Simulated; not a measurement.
# Amorphous 50ZnO–25In₂O₃–25Ga₂O₃ (mol %): distribution of bond angles

Amorphous 50ZnO–25In₂O₃–25Ga₂O₃ (mol %) at 5.31 g/cm³. 84 atoms were held at 2600 K for 0.7 ps with the machine-learned potential MACE-MP-0b2 and cooled to 300 K within 2.7 ps, a quench that leaves the atoms little time to order. After that the atoms were relaxed with PBE in the fixed cell. The density is an input, not a result.

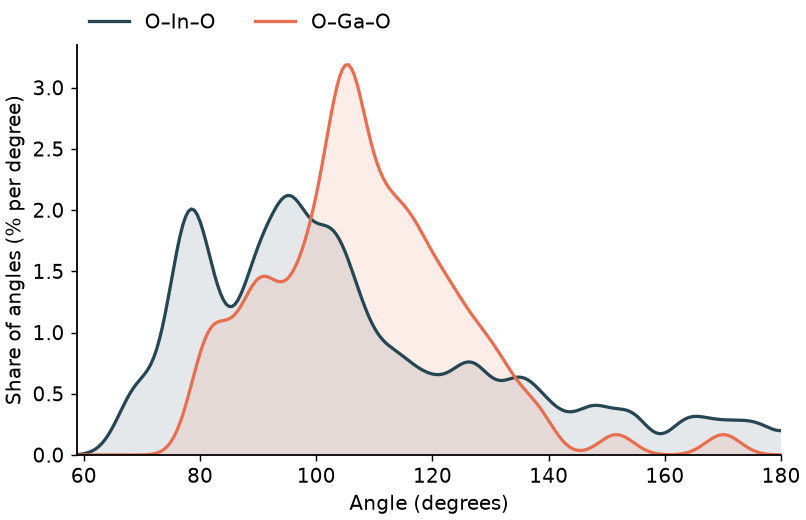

The O–In–O angles average 105.5° with a standard deviation of 26.1°; 9 of the 12 In atoms have five neighbours, 2 six and 1 four, counted to 2.9 Å. The O–Ga–O angles average 108.5° with a standard deviation of 16.4°; 10 of the 12 Ga atoms have four neighbours and 2 five, counted to 2.4 Å. The curves are smoothed by 3°.

Values given without a source come from calculations.

Cost of the run (relaxation of atoms, PBE, ZnInGaO4, 84 atoms, k-mesh 1×1×1, cutoff 420 eV): 2.4 min of wall time on 4 threads of Intel Xeon Platinum 8488C (Sapphire Rapids), shared host.
